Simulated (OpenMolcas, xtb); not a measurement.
How methods differ on GeSiH5Cl (SMILES Cl[SiH2][GeH3])

GeSiH5Cl: 8 atoms, total charge 0, spin state singlet. As SMILES, `Cl[SiH2][GeH3]`. Geometry: relaxed at PBE0-D4/def2-TZVP.

```xyz
8

Cl   -2.2903    1.2172   -0.3106
Si   -0.4141    0.6026   -0.9069
Ge    0.5815   -0.6622    0.8427
H    -0.5736   -0.2064   -2.1408
H     0.3807    1.8157   -1.2222
H     0.7112    0.2017    2.1061
H     1.9815   -1.1355    0.4156
H    -0.2846   -1.8903    1.1602
```

Quantity: the HOMO–LUMO gap, in eV. The values are calculated.

```tsv
level	kind	program	value (eV)	CPU time
GFN2-xTB	semi-empirical	xtb	4.76	–
HF/cc-pVDZ	Hartree–Fock	OpenMolcas	13.88	13 s
SVWN5/cc-pVDZ	LDA	OpenMolcas	5.67	41 s
PBE/cc-pVDZ	GGA	OpenMolcas	5.81	49 s
TPSS/cc-pVDZ	meta-GGA	OpenMolcas	6.14	61 s
M06-2X/cc-pVDZ	hybrid meta-GGA	OpenMolcas	9.65	58 s
PBE0/cc-pVDZ	global hybrid	OpenMolcas	7.84	45 s
B2PLYP/cc-pVDZ	double hybrid	OpenMolcas	10.11	30 s
```

All-electron rows without a relativistic Hamiltonian named are non-relativistic. The values span 4.76 to 13.88 eV. Orbital gaps aren't excitation energies, and those of double hybrids come from the SCF part alone; they tend to grow with the share of exact exchange. Times are those of the runs behind each value, whatever else they computed, on shared processors: orders of magnitude only.

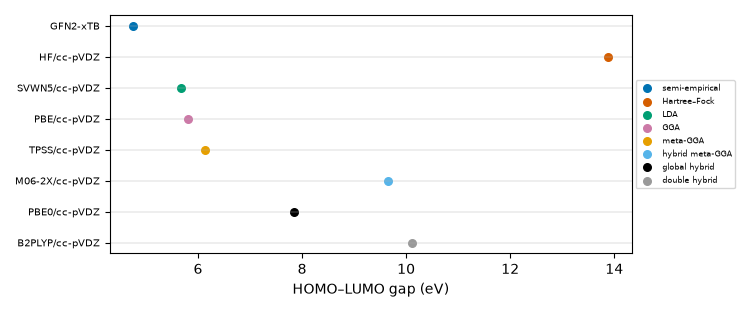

The values of the table, level by level.

Hardware used for the timed runs behind this: one thread of Intel Xeon Platinum 8259CL (Skylake/Cascade Lake). The hosts were shared with other jobs.
